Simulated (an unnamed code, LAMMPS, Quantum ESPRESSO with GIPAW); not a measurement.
# Si14H2O29: predicting 1H, 17O and 29Si parameters site by site

The model is an amorphous hydroxylated silica of 45 atoms, Si14H2O29, relaxed by DFT.

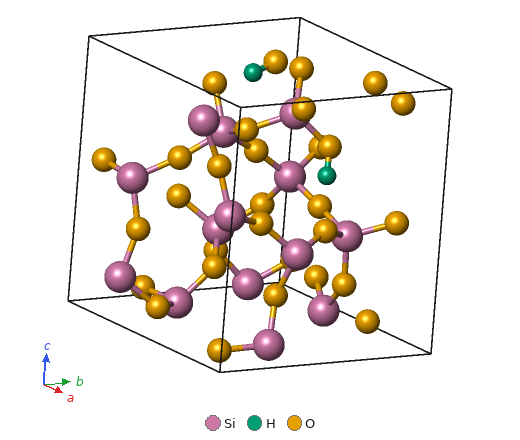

The relaxed model (silicon pink, hydrogen teal, oxygen orange). Bonds to atoms that aren't drawn are left out. Some periodic images of atoms are drawn too.

| atom | surroundings | further | mean bond (Å) | bridge angle (°) |
| --- | --- | --- | --- | --- |
| Si1 | Q4 | next 4 Si | 1.631 | 157 |
| Si2 | Q4 | next 4 Si | 1.628 | 152 |
| Si3 | Q4 | next 4 Si | 1.626 | 139 |
| Si4 | Q4 | next 4 Si | 1.628 | 139 |
| Si5 | Q4 | next 4 Si | 1.632 | 161 |
| Si6 | Q4 | next 4 Si | 1.632 | 131 |
| Si7 | Q4 | next 4 Si | 1.631 | 135 |
| Si8 | Q4 | next 4 Si | 1.615 | 147 |
| Si9 | Q3 | next 3 Si | 1.628 | 134 |
| Si10 | Q4 | next 4 Si | 1.632 | 156 |
| Si11 | Q4 | next 4 Si | 1.633 | 138 |
| Si12 | Q4 | next 4 Si | 1.626 | 155 |
| Si13 | Q4 | next 4 Si | 1.621 | 143 |
| Si14 | Q3 | next 3 Si | 1.634 | 132 |
| H15 | H of Si-OH | next anion at 1.81 Å | 0.976 | - |
| H16 | H of Si-OH | next anion at 1.76 Å | 0.980 | - |
| O17 | bridging Si-O-Si | - | 1.640 | 125 |
| O18 | bridging Si-O-Si | - | 1.635 | 123 |
| O19 | bridging Si-O-Si | - | 1.616 | 167 |
| O20 | bridging Si-O-Si | - | 1.631 | 125 |
| O21 | bridging Si-O-Si | - | 1.626 | 125 |
| O22 | bridging Si-O-Si | - | 1.620 | 138 |
| O23 | bridging Si-O-Si | - | 1.619 | 143 |
| O24 | Si-OH | - | 1.620 | - |
| O25 | bridging Si-O-Si | - | 1.633 | 128 |
| O26 | bridging Si-O-Si | - | 1.629 | 129 |
| O27 | bridging Si-O-Si | - | 1.631 | 139 |
| O28 | bridging Si-O-Si | - | 1.622 | 173 |
| O29 | bridging Si-O-Si | - | 1.631 | 154 |
| O30 | bridging Si-O-Si | - | 1.611 | 143 |
| O31 | bridging Si-O-Si | - | 1.622 | 140 |
| O32 | bridging Si-O-Si | - | 1.640 | 127 |
| O33 | bridging Si-O-Si | - | 1.654 | 146 |
| O34 | bridging Si-O-Si | - | 1.621 | 148 |
| O35 | bridging Si-O-Si | - | 1.639 | 143 |
| O36 | bridging Si-O-Si | - | 1.642 | 129 |
| O37 | bridging Si-O-Si | - | 1.625 | 174 |
| O38 | bridging Si-O-Si | - | 1.625 | 145 |
| O39 | bridging Si-O-Si | - | 1.622 | 169 |
| O40 | bridging Si-O-Si | - | 1.639 | 130 |
| O41 | Si-OH | - | 1.618 | - |
| O42 | bridging Si-O-Si | - | 1.637 | 142 |
| O43 | bridging Si-O-Si | - | 1.632 | 165 |
| O44 | bridging Si-O-Si | - | 1.619 | 161 |
| O45 | bridging Si-O-Si | - | 1.616 | 176 |

Estimate the calculated NMR parameters of the sites listed (PBE; shieldings by GIPAW, field gradients by a separate PAW run).

To turn shieldings into shifts, lines fitted to measured solids are used. 17O: δ = (263.5 − σ) / 1.182, zero at liquid water, fitted to 7 measured sites in Al2O3, Li2SO4·H2O, MgO, Na2Si2O5 and SiO2, with a scatter of 5.0 ppm (standard error over the points kept); 29Si: δ = (307.6 − σ) / 1.246, zero at TMS, fitted to 11 measured sites in Al2Si2O5(OH)4, Al2SiO5, BaSiO3, Li2Si2O5, LiAlSi2O6, Mg3Si4O10(OH)2, Na2Si2O5, SiO2 and SrLi2SiO4 and others, with a scatter of 1.4 ppm (standard error over the points kept). Those crystals were relaxed in atoms and cell by the unnamed code on the PAW set used for this model (soft_1). The σ that goes into the lines is σ_iso plus the shape term of a spherical sample, 7.3 ppm here. No line is used for 1H: its fit to 5 measured sites scatters by 1.0 ppm, over our bar. The silicon line rests on four-coordinate oxides alone. Of the shifts, some of 29Si (fitted from -108.5 to -68 ppm) lie beyond the fitted range, where the error can exceed the scatter.

σ_iso holds no macroscopic shape term. C_Q is for 2H and 17O.

| atom | σ_iso (ppm) | span (ppm) | δ_iso (ppm) | C_Q (MHz) | η_Q |
| --- | --- | --- | --- | --- | --- |
| Si1 | 443.3 | 16.1 | -114.8 | - | - |
| Si2 | 438.7 | 34.9 | -111.1 | - | - |
| Si3 | 424.0 | 37.6 | -99.3 | - | - |
| Si4 | 428.6 | 8.5 | -103.0 | - | - |
| Si5 | 448.0 | 10.0 | -118.6 | - | - |
| Si6 | 415.6 | 14.0 | -92.6 | - | - |
| Si7 | 424.2 | 21.7 | -99.5 | - | - |
| Si8 | 435.2 | 16.7 | -108.3 | - | - |
| Si9 | 414.8 | 38.7 | -91.9 | - | - |
| Si10 | 442.8 | 22.4 | -114.4 | - | - |
| Si11 | 427.0 | 24.0 | -101.7 | - | - |
| Si12 | 441.7 | 31.1 | -113.5 | - | - |
| Si13 | 431.9 | 27.5 | -105.7 | - | - |
| Si14 | 411.3 | 32.2 | -89.1 | - | - |
| H15 | 17.56 | 28.5 | - | 0.266 | 0.07 |
| H16 | 17.45 | 30.9 | - | 0.254 | 0.09 |
| O17 | 197.5 | - | 49.6 | -5.41 | 0.43 |
| O18 | 190.9 | - | 55.2 | -5.20 | 0.41 |
| O19 | 201.3 | - | 46.4 | -6.60 | 0.05 |
| O20 | 201.0 | - | 46.7 | -5.27 | 0.58 |
| O21 | 198.1 | - | 49.1 | -5.44 | 0.67 |
| O22 | 206.9 | - | 41.7 | -5.75 | 0.39 |
| O23 | 203.3 | - | 44.8 | -6.07 | 0.24 |
| O24 | 219.0 | - | 31.5 | -7.36 | 0.71 |
| O25 | 201.6 | - | 46.2 | -5.98 | 0.41 |
| O26 | 199.2 | - | 48.2 | -5.40 | 0.42 |
| O27 | 201.0 | - | 46.7 | -6.20 | 0.19 |
| O28 | 227.6 | - | 24.2 | -7.12 | 0.02 |
| O29 | 207.8 | - | 40.9 | -6.60 | 0.05 |
| O30 | 204.7 | - | 43.5 | -5.61 | 0.28 |
| O31 | 206.7 | - | 41.8 | -5.69 | 0.32 |
| O32 | 195.0 | - | 51.8 | -5.44 | 0.42 |
| O33 | 197.7 | - | 49.5 | -6.44 | 0.35 |
| O34 | 200.8 | - | 46.9 | -6.60 | 0.17 |
| O35 | 211.7 | - | 37.7 | -6.59 | 0.19 |
| O36 | 184.4 | - | 60.7 | -5.46 | 0.42 |
| O37 | 217.1 | - | 33.0 | -7.07 | 0.08 |
| O38 | 199.9 | - | 47.7 | -6.11 | 0.28 |
| O39 | 213.8 | - | 35.8 | -6.92 | 0.09 |
| O40 | 203.3 | - | 44.8 | -5.83 | 0.38 |
| O41 | 226.4 | - | 25.2 | -7.63 | 0.63 |
| O42 | 200.0 | - | 47.5 | -5.82 | 0.43 |
| O43 | 222.6 | - | 28.4 | -7.17 | 0.04 |
| O44 | 220.3 | - | 30.4 | -6.83 | 0.05 |
| O45 | 204.6 | - | 43.6 | -7.03 | 0.06 |

The mean 29Si shift falls with the number of bridging anions, by 16 ppm per bridge from Q3 to Q4, the order on which Qn assignments rest, though with so few atoms angles weigh in as well. Over the 12 sites of class Q4, δ_iso falls with the mean bridging angle, by 0.79 ppm for each degree (correlation -0.99). The shares of structural units belong to this one small cell, cooled at 100 K/ps, and are not those of a real glass. The protons were placed by hand on the quenched network, which was not melted with them. In tests on four oxide crystals this set-up gave field gradients 4 to 9 % above those of a second PAW code at oxygen, and 6 % below at Al in corundum. Shieldings of H without the shape term lie 7.3 ppm below those of a spherical sample. Hydrogen's values are less sure: it is a fixed classical nucleus here, and the bulk susceptibility matters on its narrow scale. The response used a single k-point, (¼, ¼, ¼). In tests on three oxide cells of about 25 atoms that left errors of 1 to 3.5 ppm on Si and Al, under 1 ppm on B, Li and H and 5 to 12 ppm on O (r.m.s., against a shifted 2×2×2 mesh); other nuclei were not tested. Spans missed by up to 10 ppm on Si and Al and by tens of ppm on O, so none are given for anions.

Wall times in the study that this comes from, which may hold more runs than are used here (PBE, Si14H2O29, 45 atoms), on shared hosts:

| program | run | k-mesh | cutoff | hardware | wall time |
| --- | --- | --- | --- | --- | --- |
| unnamed code | SCF and fields at the nuclei | 2×2×2 | 420 eV | 4 threads of Arm Neoverse V1 | 30 s |

Each time is that of one step. Some steps read the files of earlier runs, which need not all be listed here.

[Hosts, paths, dates, database ids (printed as entryN), source tags and the programs' standing remarks are cut or masked in the printed files.]

[Where a shifted k mesh is named, it is that of the shielding runs; field gradients and relaxations by the unnamed code can have run on the unshifted mesh.]

[This study's Quantum ESPRESSO runs used a patched development version (8.0dev).]
